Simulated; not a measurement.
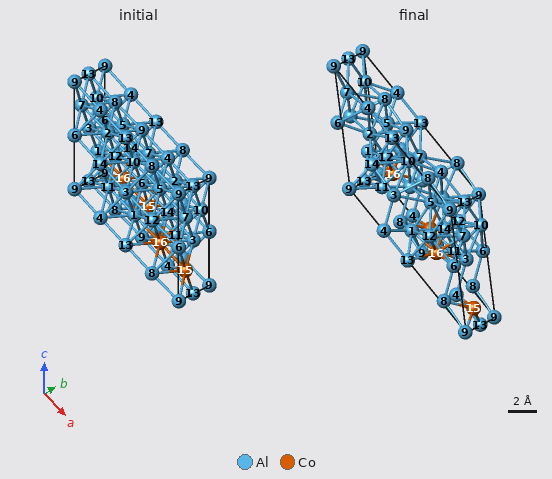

The structure of solid Al$_{7}$Co (a generated structure, set up in P1) (coarse preliminary run) before (left) and after (right) a relaxation, at one scale.

Style: ball-and-stick. Shown: the larger cell on standard axes (2 times the calculation's cell), slightly off an axis.

Case: elements placed on the fcc lattice at random.

The calculation used DFT r2SCAN, scalar-relativistic, plane waves, PAW.

Input file:
```yaml
crystal:
  lattice:
    - [-3.9832634, 3.9832634, -3.9832634]
    - [3.9832634, 3.9832634, 3.9832634]
    - [3.9832634, -3.9832634, -3.9832634]
  atoms:
    - { symbol: Al, position: [0.2542873592, 0.0027225935, 0.7584917404] }
    - { symbol: Al, position: [0.0028122446, 0.2488596642, 0.7494054054] }
    - { symbol: Al, position: [0.4993144842, 0.0045481039, 0.5013950654] }
    - { symbol: Al, position: [0.2519399769, 0.2519966794, 0.5047567623] }
    - { symbol: Al, position: [0.4996416123, 0.7473253103, 0.7476770591] }
    - { symbol: Al, position: [0.9991772591, 0.4921965988, 0.499755855] }
    - { symbol: Al, position: [0.7495348986, 0.0033118964, 0.2497587689] }
    - { symbol: Al, position: [0.7501385687, 0.7515611626, 0.4965052837] }
    - { symbol: Al, position: [0.0006526289, 0.9942739053, 0.0005747178] }
    - { symbol: Al, position: [0.2504654281, 0.5068798924, 0.2529478398] }
    - { symbol: Al, position: [0.0049573779, 0.7492579799, 0.2517991451] }
    - { symbol: Al, position: [0.7560412256, 0.2574033046, 0.004696572] }
    - { symbol: Al, position: [0.4986006229, 0.4991825167, 0.9915295105] }
    - { symbol: Al, position: [0.2469558812, 0.7457738645, 0.9994864478] }
    - { symbol: Co, position: [0.7437955383, 0.4970566486, 0.7399365477], spin: 3.0 }
    - { symbol: Co, position: [0.5006365182, 0.2459609508, 0.2480117796], spin: 3.0 }
  symmetry: { detect: false }
basis:
  ecutwfc: 500
kpoints:
  mp_grid: { grid: [2, 2, 2], shift: [0.5, 0.5, 0.5] }
hamiltonian:
  xc: r2scan
scf:
  occupations: { method: gaussian, width: 0.1 }
  lower_state_search: "off"
output:
  forces: true
  stress: true
  eigenvalues: true
  populations: true
magnetization:
  spin_polarized: true
relax:
  adjacent_minimum: "off"
  f_tol: 0.04
  max_steps: 50
  cell: { stress_tol: 0.3 }
```

Command:
```bash
dft run input.yaml --threads 4 --pin off --max-ram 9216MiB --backend cpu --events-out ev --progress --plain --runs-dir out
```

### Describe what moved and what it gained.

The run was cut off at its time limit before the relaxation converged, so the last structure is only a point on the way. Co15 moves most relative to the cell: 0.84 Å along [1 0 −1]. By element the largest moves are Co 0.84 Å, Al 0.64 Å. The volume changes by +1.7 %, with a 11.266 → 13.548 Å (+20.3 %), b 7.967 → 7.565 Å (−5.0 %), c 7.967 → 9.128 Å (+14.6 %), β 135.0° → 146.7°. Among the contacts that change: Co15–Co16 2.771 → 4.903 Å, Al6–Al14 2.815 → 3.999 Å, Al4–Al9 2.840 → 4.001 Å, Al3–Al12 2.835 → 3.994 Å. Near contacts open, among them: Al1–Al11 (2.85 → 3.87 Å), Co15–Co16 (2.77 → 4.90 Å). The space group stays P1 (No. 1). After 10 accepted moves (11 points after the start) the energy has fallen by 115 meV per atom. Largest force component: 0.53 eV/Å at the start, 0.31 eV/Å at the end. The pressure goes from −5.72 to 0.40 GPa. The line search rejected the trial step at point 7 of the run, counted from 0. The program noted that the starting moments weren't kept. Cost: 12 min on 4 threads of Arm Neoverse V2, on a shared host, peak memory 1.2 GiB.

Limits of the set-up: the k-point mesh may be coarse for a cell with partly filled bands.
